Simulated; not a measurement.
## BiB (hypothetical, F-43m): thermal expansion from first principles

How much does BiB (hypothetical) expand with temperature? The crystal structure is hypothetical: it was made by swapping elements on a known structure type.

Calculated with an electronic-structure code; DFT PBE, scalar-relativistic, plane waves, PAW.

### Step 1. Starting point

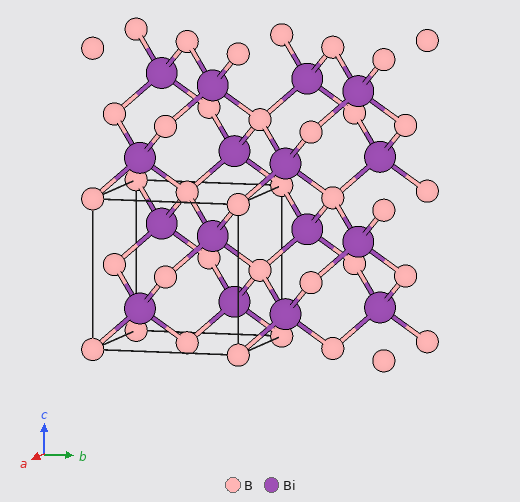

The cell as given, slightly off an axis (boron pink, bismuth purple). 1×2×2 cells are drawn. This picture shows the conventional cell, with its axes. Bonds to atoms that aren't drawn are left out. Some periodic images of atoms are drawn too.

Structure file:

```cif
data_structure
_symmetry_space_group_name_H-M 'P 1'
_symmetry_Int_Tables_number 1
_cell_length_a 4.0781
_cell_length_b 4.0781
_cell_length_c 4.0781
_cell_angle_alpha 60.000
_cell_angle_beta 60.000
_cell_angle_gamma 60.000
_cell_volume 47.96
loop_
_atom_site_label
_atom_site_type_symbol
_atom_site_fract_x
_atom_site_fract_y
_atom_site_fract_z
_atom_site_occupancy
B1 B 0.00000 0.00000 0.00000 1
Bi2 Bi 0.25000 0.25000 0.25000 1
```

### Step 2. Probe on a coarse mesh

A cheap single point shows whether the cell is a metal or an insulator and how far it is from rest; that sets the k-mesh and the occupations of what follows.

The input, input.yaml:

```yaml
crystal:
  lattice:
    - [0.0, 2.88366, 2.88366]
    - [2.88366, 0.0, 2.88366]
    - [2.88366, 2.88366, 0.0]
  atoms:
    - { symbol: B, position: [0.0, 0.0, 0.0] }
    - { symbol: Bi, position: [0.25, 0.25, 0.25] }
kpoints:
  mp_grid: { grid: [6, 6, 6] }
hamiltonian:
  xc: pbe
scf:
  occupations: { method: gaussian, width: 0.1 }
output:
  forces: true
  stress: true
  eigenvalues: true
```

Run with:

```console
$ dft run input.yaml --threads 4 --pin off --max-ram 8192MiB --backend cpu --events-out ev --progress --plain --runs-dir out
```

Numbers of over 12 decimals in the logs are rounded to 6 here.

Output:

```text
Engine: dft, aarch64-unknown-linux-gnu
Pseudopotentials: kind: paw
Pseudopotential: B, paw, valence charge 3, recommended cutoff 420 eV (normal), B.paw
Pseudopotential: Bi, paw, valence charge 15, recommended cutoff 420 eV (normal), Bi.paw
Functional definition: PBE
  parameter kappa = 0.804
  parameter beta = 0.066725
  exchange = pbe_x(kappa = kappa, mu = beta*pi^2/3)
  correlation = pbe_c(beta = beta)
Crystal: 2 atoms, lattice volume = 47.958 Å³
Basis set: ecut = 420 eV, 941 PW (Γ), exchange–correlation on 60×60×60 points (8 copies of the dense FFT grid, shifted against one another)
Bands: 13, of which v1, the nominal top of the filled ones, is band 9 counted from 1 (8 counted from 0)
Symmetry: 24 space group operations
Space group: F-43m (ITA 216), of the structure as read, at distance tolerance 3.6e-5 Å
k-points: 16 of 216 (time reversal used)
Non-local potential: B, projectors of the file, l = 0: 2, l = 1: 2, l = 2: 1
Non-local potential: Bi, projectors of the file, l = 0: 2, l = 1: 2, l = 2: 2, l = 3: 2
PAW form: soft (Blöchl's): semilocal exchange-correlation on the pseudo side does not see the compensation charge
PAW one-centre angular grid: B, 110 points (default); XC on 64 Gauss nodes
PAW one-centre angular grid: Bi, 590 points (default); XC on 64 Gauss nodes
Initial density: superposition of atomic densities (neutral atoms: chi_scale 0, normalization atom), corrected by the library's trained network
Initial wavefunctions: pseudopotential atomic-orbital guess
Functional: x = pbe(κ = 0.804, μ = 0.219515), c = pbe(β = 0.066725)
SCF iter   1: F=—  HF=-12550.700486 eV  |F-HF|=—  |Δ(HF+E_count)|=         —  Δρ=1.23e-3  dr2=8.90e-4  ethr=1.77e-3  ⟨swp⟩=5.5  Hψ=1115  notcnv=0
preconditioner: auto → none  [insulator: Δε(μ)=0.415 eV  Ē_g=18.971 eV  σ=0.100 eV  W_gap=0.60  n_scr=14 (ndim 8)  ℏωp=22.7 eV  f_vac=0.017  D(μ)=0.30/eV (n_scr^D=0)  ε∞_Penn≈2.4]
SCF iter   2: F=—  HF=-12550.699975 eV  |F-HF|=—  |Δ(HF+E_count)|=   5.11e-4  Δρ=7.58e-4  dr2=4.33e-4  ethr=4.95e-6  ⟨swp⟩=2.1  Hψ=479  notcnv=0
SCF iter   3: F=—  HF=-12550.700012 eV  |F-HF|=—  |Δ(HF+E_count)|=   3.70e-5  Δρ=3.57e-4  dr2=5.77e-5  ethr=2.41e-6  ⟨swp⟩=2.6  Hψ=314  notcnv=0
SCF iter   4: F=—  HF=-12550.700159 eV  |F-HF|=—  |Δ(HF+E_count)|=   1.47e-4  Δρ=1.40e-4  dr2=1.28e-5  ethr=3.21e-7  ⟨swp⟩=2.6  Hψ=338  notcnv=0
SCF iter   5: F=—  HF=-12550.700157 eV  |F-HF|=—  |Δ(HF+E_count)|=   1.53e-6  Δρ=6.32e-5  dr2=3.15e-6  ethr=7.09e-8  ⟨swp⟩=2.2  Hψ=343  notcnv=0
SCF iter   6: F=-12550.700157 eV  HF=-12550.700157 eV  |F-HF|=1.56e-8  |Δ(HF+E_count)|=   7.99e-7  Δρ=6.39e-6  dr2=2.80e-8  ethr=5.56e-10  ⟨swp⟩=4.6  Hψ=1128  notcnv=0
SCF 1 converged in 6 iterations: F = -12550.700157 eV  dr2 = 2.80e-8
  greatest PAW one-centre occupation: 0.987 electrons in one spin orbital (limit 2), on the Bi atom at site 1 (counted from 0), in its partial waves of l = 2
SCF converged after 6 iterations
Free energy (F): -12550.700157 eV
Harris-Foulkes:  -12550.700157 eV  (|F-HF|=1.56e-8)
Internal energy: -12550.698689 eV  (E = F + TS)
E sigma→0 (E₀):  -12550.699423 eV
Entropy (-TS):   -0.001468 eV (-0.734 meV/atom)
Fermi energy:    8.362009 eV
--- Per-component energies (eV) ---
  E_band       = -121.326539
  E_kinetic    = 342.896721
  E_local      = -1659.369693  (includes V_loc(G=0)·N_el)
  E_nonlocal   = 572.464406
  E_hartree    = 545.291700
  E_xc         = -179.213584
  E_vxc        = -177.121787  (∫ρ·V_xc dr)
  E_paw        = -10743.329650  (= ΣΔE_a)
  E_vpaw       = -290.784808  (= ΣTr[D̂ρ^β])
  E_aug_tail   = -0.000451  (compensation charges beyond the density's cutoff)
  E_ewald      = -1429.438138
  E_smearing   = -0.001468  (= −TS)
  E_closure    = 0.000000  (closes the sum)
  Σ components = -12550.700157   (vs F -12550.700157, Δ=0.00e0)
--- Forces (eV/Å), atoms counted from 1 ---
  atom   1  B      0.00000000    -0.00000000    -0.00000000
  atom   2  Bi    -0.00000000    -0.00000000     0.00000000
  max |Σ_I F_I| component: 2.04e-16 eV/Å
--- Stress (GPa, compression-positive) ---
       -6.922901      -0.000000      -0.000000
       -0.000000      -6.922901       0.000000
       -0.000000       0.000000      -6.922901
  P = ⅓ Tr σ = -6.9229 GPa (-69.229 kbar)
--- Band table (eV; the first three rows and the last of 16) ---
  k-point 0: bands = [... 5 lower, -4.6082, 7.6541, 8.4474, 8.4474, 8.4474, 11.0483, 11.0483, 11.0483]
  k-point 1: bands = [... 5 lower, -4.3163, 5.3622, 7.9673, 7.9673, 8.9071, 11.6377, 11.6377, 11.8970]
  k-point 2: bands = [... 5 lower, -3.5550, 2.7758, 7.3331, 7.3331, 8.5445, 12.2484, 12.2484, 13.6377]
  k-point 15: bands = [... 5 lower, -2.2601, 1.4475, 4.8434, 5.0931, 10.7572, 11.0366, 14.1310, 14.8154]
```

It took 1.1 s on 4 threads of Arm Neoverse V1, shared host; peak memory 0.3 GiB; 1.9 s of CPU time.

In the SCF lines HF is the Harris–Foulkes energy and dr2 the Hartree energy of the density residual, in eV; the loop may stop once dr2 is under the threshold and the program's other checks hold. Hψ counts applications of the Hamiltonian.

Numbers from this step:

```yaml
pressure: -6.923 GPa
volume_per_atom: 23.98 Å³
gap_on_the_k_mesh: 0 eV
```

The start is under -6.9 GPa at this level and looks like a metal on this mesh.

### Step 3. Relaxation

Phonons are second derivatives about a minimum, so cell and atoms are relaxed first, inside the symmetry of the start.

input.yaml, the sections that differ from step 2:

```yaml
kpoints:
  mp_grid: { grid: [12, 12, 12] }
output:
  forces: true
  stress: true
  eigenvalues: true
  write_density: true
  write_potential: true
  elf: true
  volumetric_format: npy
relax:
  adjacent_minimum: "off"
  f_tol: 0.005
  max_steps: 80
  cell: { stress_tol: 0.05 }
# crystal, hamiltonian, scf: as in step 2
```

Output:

```text
[...]
Crystal: 2 atoms, lattice volume = 47.958 Å³
Basis set: ecut = 420 eV, 941 PW (Γ), exchange–correlation on 60×60×60 points (8 copies of the dense FFT grid, shifted against one another)
Bands: 13, of which v1, the nominal top of the filled ones, is band 9 counted from 1 (8 counted from 0)
Symmetry: 24 space group operations
[...]
k-points: 72 of 1728 (time reversal used)
[...]
SCF iter   1: F=—  HF=-12550.735062 eV  |F-HF|=—  |Δ(HF+E_count)|=         —  Δρ=1.44e-3  dr2=1.45e-3  ethr=1.77e-3  ⟨swp⟩=5.5  Hψ=4948  notcnv=0
[...]
SCF iter   6: F=-12550.734671 eV  HF=-12550.734671 eV  |F-HF|=1.29e-7  |Δ(HF+E_count)|=   2.93e-6  Δρ=7.79e-6  dr2=4.18e-8  ethr=5.56e-10  ⟨swp⟩=13.5  Hψ=8587  notcnv=0
SCF 1 converged in 6 iterations: F = -12550.734671 eV  dr2 = 4.18e-8
  Residual-converged pass: ⟨swp⟩=1.3  Hψ=1251  notcnv=0  max |occ|·‖R‖ = 7.1e-9 eV (tolerance 1.0e-8 eV)  dr2=4.18e-8  dr2_onsite=1.05e-9  max |Δocc| = 2.1e-11
[...]
relax step   1: F+E_penalty+E_count = -12550.73467106 eV  Δ(F+E_penalty+E_count) = +0.000e0 eV  max|allowed force component| = 2.405e-16 eV/Å  Δτ_max = 0.0000 Å  P = -6.975 GPa  Ω = 47.958 Å³  (6 SCF iters, dr2 threshold 1.00e-7 eV, accepted)
Crystal: 2 atoms, lattice volume = 41.281 Å³
Basis set: ecut = 420 eV, 869 PW (Γ), exchange–correlation on 60×60×60 points (8 copies of the dense FFT grid, shifted against one another)
[...]
iter 1 solved again at ethr=9.30e-4 eV; its pass at ethr=3.10e-3 eV (dr2=1.67e-1 eV) is discarded
[...]
SCF iter   6: F=-12550.876763 eV  HF=-12550.876763 eV  |F-HF|=2.05e-9  |Δ(HF+E_count)|=   9.37e-7  Δρ=2.21e-6  dr2=1.69e-9  ethr=1.11e-9  ⟨swp⟩=12.9  Hψ=8313  notcnv=0
SCF 2 converged in 6 iterations: F = -12550.876763 eV  dr2 = 1.69e-9
[...]
relax step   2: F+E_penalty+E_count = -12550.87676279 eV  Δ(F+E_penalty+E_count) = -1.421e-1 eV  max|allowed force component| = 9.714e-17 eV/Å  Δτ_max = 0.0000 Å  P = +1.556 GPa  Ω = 41.281 Å³  energy of the carried Pulay correction = +2.740e-3 eV  (6 SCF iters, dr2 threshold 2.00e-7 eV, accepted)
Crystal: 2 atoms, lattice volume = 42.356 Å³
[...]
SCF iter   5: F=-12550.880069 eV  HF=-12550.880068 eV  |F-HF|=2.66e-8  |Δ(HF+E_count)|=   9.88e-7  Δρ=7.29e-6  dr2=1.29e-8  ethr=1.11e-9  ⟨swp⟩=12.3  Hψ=8241  notcnv=0
SCF 3 converged in 5 iterations: F = -12550.880069 eV  dr2 = 1.29e-8
[...]
relax step   3: F+E_penalty+E_count = -12550.88006850 eV  Δ(F+E_penalty+E_count) = -3.306e-3 eV  max|allowed force component| = 5.089e-17 eV/Å  Δτ_max = 0.0000 Å  P = -0.383 GPa  Ω = 42.356 Å³  energy of the carried Pulay correction = +2.271e-3 eV  (5 SCF iters, dr2 threshold 2.00e-7 eV, accepted)
[...]
relax step   4: F+E_penalty+E_count = -12550.88043210 eV  Δ(F+E_penalty+E_count) = -3.636e-4 eV  max|allowed force component| = 2.660e-17 eV/Å  Δτ_max = 0.0000 Å  P = -0.015 GPa  Ω = 42.139 Å³  energy of the carried Pulay correction = +2.365e-3 eV  (4 SCF iters, dr2 threshold 2.00e-7 eV, accepted)
Basis set: ecut = 420 eV, 869 PW (Γ), exchange–correlation on 54×54×54 points (8 copies of the dense FFT grid, shifted against one another)
[...]
SCF iter   6: F=-12550.878500 eV  HF=-12550.878500 eV  |F-HF|=7.28e-12  |Δ(HF+E_count)|=  1.86e-10  Δρ=1.25e-7  dr2=2.89e-12  ethr=1.00e-12  ⟨swp⟩=6.8  Hψ=4643  notcnv=0
SCF 5 converged in 6 iterations: F = -12550.878500 eV  dr2 = 2.89e-12
relax step   5: F+E_penalty+E_count = -12550.87849979 eV  Δ(F+E_penalty+E_count) = +1.932e-3 eV  max|allowed force component| = 5.378e-17 eV/Å  Δτ_max = 0.0000 Å  P = -0.041 GPa  Ω = 42.139 Å³  stress off target by 4.11e-2 GPa  SCF on the basis re-selected at this cell (its energy is not comparable with the rows above)  (6 SCF iters)
basis re-selected at this cell: Δ(F+E_penalty+E_count) = +1.932e-3 eV, ΔP = -0.026 GPa vs the last step (what re-selecting the basis moved, of the pressure what is left beyond the Pulay correction that the steps carried, after the strain that the cell walked since its last selection, with what the two solves' SCF thresholds leave and, on support functions, any second-order correction that the steps lacked; it is no measure of the basis error at this ecutwfc). The dense FFT grid was sized anew with the basis: this SCF ran on 27×27×27 points, the steps before it on 30×30×30, so part of this shift can come from that change (see relax.cell in the input reference). [rest of the remark cut]
SCF converged after 6 iterations
Free energy (F): -12550.878500 eV
[...]
Internal energy: -12550.878437 eV  (E = F + TS)
E sigma→0 (E₀):  -12550.878468 eV
Entropy (-TS):   -0.000063 eV (-0.031 meV/atom)
Fermi energy:    10.370545 eV
[...]
--- Stress (GPa, compression-positive) ---
       -0.041056      -0.000000       0.000000
       -0.000000      -0.041056       0.000000
        0.000000      -0.000000      -0.041056
  P = ⅓ Tr σ = -0.0411 GPa (-0.411 kbar)
--- Band table (eV; the first three rows and the last of 72) ---
  k-point 0: bands = [... 5 lower, -3.7025, 10.2714, 10.2714, 10.2714, 10.4201, 13.0575, 13.0575, 13.0575]
  k-point 1: bands = [... 5 lower, -3.6152, 8.9058, 10.0961, 10.0961, 11.1381, 13.2700, 13.2700, 13.2956]
  k-point 2: bands = [... 5 lower, -3.3577, 7.2486, 9.7125, 9.7125, 11.1761, 13.7255, 13.7255, 14.0415]
  k-point 71: bands = [... 5 lower, -0.7535, 2.8423, 5.8340, 6.2227, 13.5370, 14.1588, 15.2457, 16.3455]
--- Relaxed structure (4 steps of the walk, 4 accepted, 1 SCFs on fresh bases) ---
  F+E_penalty+E_count = -12550.87849979 eV   max|allowed force component| = 5.378e-17 eV/Å   (the final SCF, on the basis selected at the relaxed cell)
  cell:  # Å, volume = 42.1394 Å³
    - [0, 2.761973, 2.761973]
    - [2.761973, 0, 2.761973]
    - [2.761973, 2.761973, 0]
  atoms:
    - { symbol: B, position: [0, 0, 0] }
    - { symbol: Bi, position: [0.25, 0.25, 0.25] }
```

It took 7.8 s on 4 threads; peak memory 0.4 GiB.

The steps of the relaxation:

```
step  energy less that of the first step (eV)  largest force component (eV/Å)  pressure (GPa)  volume (Å³)
   1                                   0.0000                          0.0000           -6.97        47.96
   2                                  -0.1421                          0.0000            1.56        41.28
   3                                  -0.1454                          0.0000           -0.38        42.36
   4                                  -0.1458                          0.0000           -0.01        42.14
  5*                                  -0.1438                          0.0000           -0.04        42.14
```

Relaxation steps marked * repeat the geometry before them on a plane-wave basis chosen anew for their cell, so energy and pressure can jump there.

Forces are held to the 24 operations that the run works with; a distortion that breaks them can't arise in this run.

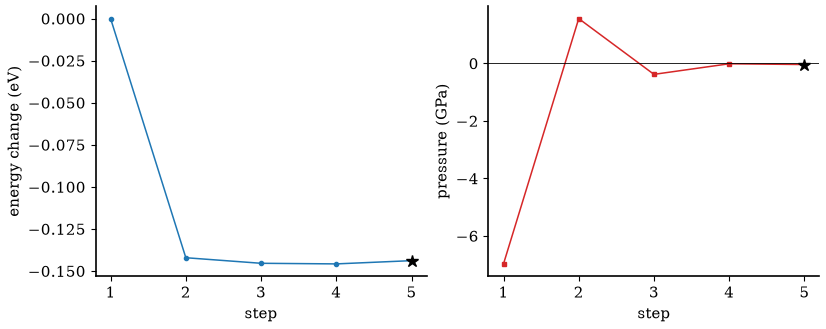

Energy and pressure along the relaxation. Stars mark steps on a basis chosen anew.

```
conventional cell, symmetrised  before  after   change
                         a (Å)   5.767  5.524   -4.2 %
                         b (Å)   5.767  5.524   -4.2 %
                         c (Å)   5.767  5.524   -4.2 %
              volume (Å³/atom)   23.98  21.07  -12.1 %
```

Final coordinates:

```
B Bi
1.0
     0.00000    2.76197    2.76197
     2.76197    0.00000    2.76197
     2.76197    2.76197    0.00000
B Bi
1 1
Direct
  0.00000 0.00000 0.00000
  0.25000 0.25000 0.25000
```

This step gave:

```
pressure          : -0.04106 GPa
volume per atom   : 21.07 Å³
gap on the k-mesh : 0.1487 eV
```

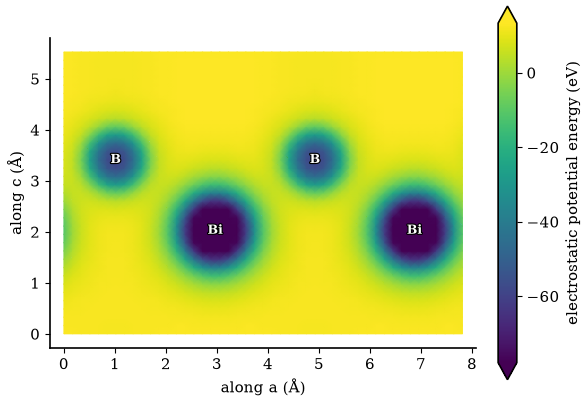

Electrostatic potential energy in the ac plane of a cell with a along [110], b along [-110] and c along [001] of the cube at fractional y = 0.000, with atoms of B and Bi within 0.2 Å of it. With pseudopotentials it is smooth inside the atoms' cores, unlike the true potential. The map starts off the cell's origin, so that atoms lie inside it.

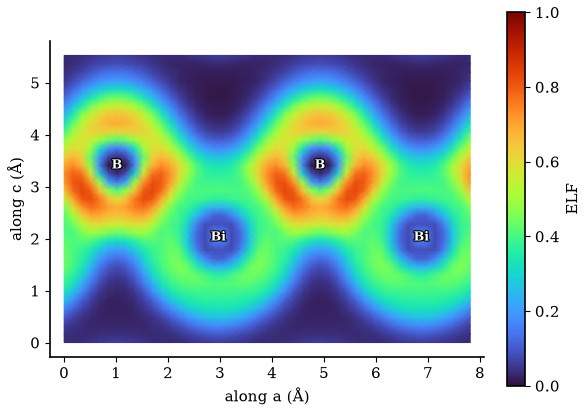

ELF in the ac plane of a cell with a along [110], b along [-110] and c along [001] of the cube at fractional y = 0.000, with atoms of B and Bi within 0.2 Å of it. It is the smooth field of the valence electrons, not physical close to the nuclei. The map starts off the cell's origin, so that atoms lie inside it.

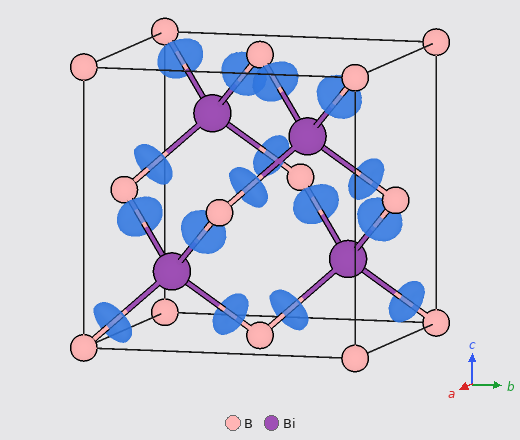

Surface of ELF = 0.75. Bonds to atoms that aren't drawn are left out.

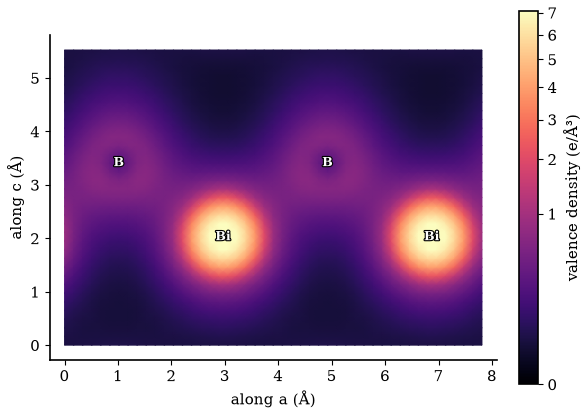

Valence density in the ac plane of a cell with a along [110], b along [-110] and c along [001] of the cube at fractional y = 0.000, with atoms of B and Bi within 0.2 Å of it. It is the smooth field of the valence electrons, not physical close to the nuclei. The map starts off the cell's origin, so that atoms lie inside it. The colour scale is stretched toward low values.

The relaxation ends with a pressure of -0.04 GPa.

### Step 4. A second relaxation

The relaxation is run once more from where the first one ended, as the script does after a large change of volume or of the gap, with mesh and occupations reviewed.

input.yaml, the sections that differ from step 3:

```yaml
crystal:
  lattice:
    - [0.0, 2.7619727015, 2.7619727015]
    - [2.7619727015, 0.0, 2.7619727015]
    - [2.7619727015, 2.7619727015, 0.0]
  atoms:
    - { symbol: B, position: [0.0, 0.0, 0.0] }
    - { symbol: Bi, position: [0.25, 0.25, 0.25] }
scf:
  occupations: { method: gaussian, width: 0.01 }
output:
  forces: true
  stress: true
  eigenvalues: true
# kpoints, hamiltonian, relax: as in step 3
```

Output:

```text
[...]
Crystal: 2 atoms, lattice volume = 42.139 Å³
Basis set: ecut = 420 eV, 869 PW (Γ), exchange–correlation on 54×54×54 points (8 copies of the dense FFT grid, shifted against one another)
Bands: 13, of which v1, the nominal top of the filled ones, is band 9 counted from 1 (8 counted from 0)
Symmetry: 24 space group operations
[...]
k-points: 72 of 1728 (time reversal used)
[...]
k-point 71: bands = [... 5 lower, -0.7535, 2.8423, 5.8340, 6.2227, 13.5370, 14.1588, 15.2457, 16.3455]
--- Relaxed structure (1 steps of the walk, 1 accepted, 1 SCFs on fresh bases) ---
[...]
cell:  # Å, volume = 42.1394 Å³
    - [0.0, 2.7619727015, 2.7619727015]
    - [2.7619727015, 0.0, 2.7619727015]
    - [2.7619727015, 2.7619727015, 0.0]
  atoms:
    - { symbol: B, position: [0.0, 0.0, 0.0] }
    - { symbol: Bi, position: [0.25, 0.25, 0.25] }
[key lines of the parts left out:]
SCF converged after 5 iterations
Free energy (F): -12550.878479 eV
Fermi energy:    10.346131 eV
P = ⅓ Tr σ = -0.0490 GPa (-0.490 kbar)
```

Elapsed: 2.9 s, on 4 threads; peak memory 0.38 GiB; 11 s of CPU time.

Little changed from the start: no atom moved by 0.005 Å and no cell edge by 0.1 %.

Numbers from this step:

```yaml
pressure: -0.04903 GPa
```

### Step 5. Relaxing to small residual forces and stress

The thresholds are tightened for a last relaxation ahead of the phonons, and where mesh or smearing change with them the cell follows.

Edit input.yaml of step 4 so:

```diff
@@ -20,4 +20,4 @@
   adjacent_minimum: "off"
-  f_tol: 0.005
-  max_steps: 80
-  cell: { stress_tol: 0.05 }
+  f_tol: 0.001
+  max_steps: 60
+  cell: { stress_tol: 0.01 }
```

Output:

```text
[...]
Crystal: 2 atoms, lattice volume = 42.139 Å³
Basis set: ecut = 420 eV, 869 PW (Γ), exchange–correlation on 54×54×54 points (8 copies of the dense FFT grid, shifted against one another)
Bands: 13, of which v1, the nominal top of the filled ones, is band 9 counted from 1 (8 counted from 0)
Symmetry: 24 space group operations
[...]
k-points: 72 of 1728 (time reversal used)
[...]
k-point 71: bands = [... 5 lower, -0.7454, 2.8497, 5.8405, 6.2296, 13.5491, 14.1690, 15.2589, 16.3568]
--- Relaxed structure (3 steps of the walk, 3 accepted, 1 SCFs on fresh bases) ---
[...]
cell:  # Å, volume = 42.1113 Å³
    - [0, 2.761359, 2.761359]
    - [2.761359, 0, 2.761359]
    - [2.761359, 2.761359, 0]
  atoms:
    - { symbol: B, position: [0, 0, 0] }
    - { symbol: Bi, position: [0.25, 0.25, 0.25] }
[key lines of the parts left out:]
SCF converged after 6 iterations
Free energy (F): -12550.878485 eV
Fermi energy:    10.358685 eV
P = ⅓ Tr σ = -0.0003 GPa (-0.003 kbar)
```

It took 5.1 s on 4 threads; peak memory 0.38 GiB.

Little changed from the start: no atom moved by 0.005 Å and no cell edge by 0.1 %.

This step gave:

```
pressure          : -3.36e-4 GPa
gap on the k-mesh : 0.1537 eV
volume per atom   : 21.06 Å³
```

The residual pressure is -3.4e-4 GPa, small enough for phonons.

(Part 1 of 4 ends here.)

[Logs are printed without paths, hosts, clocks, repeated set-up lines and the standing remarks that a program may print on its own settings, such as how far it seeks lower states.]

[Hosts, paths, dates, database ids (printed as entryN), source tags and the programs' standing remarks are cut or masked in the printed files.]

[A step with changed settings may run another functional than the one named; its input shows which.]
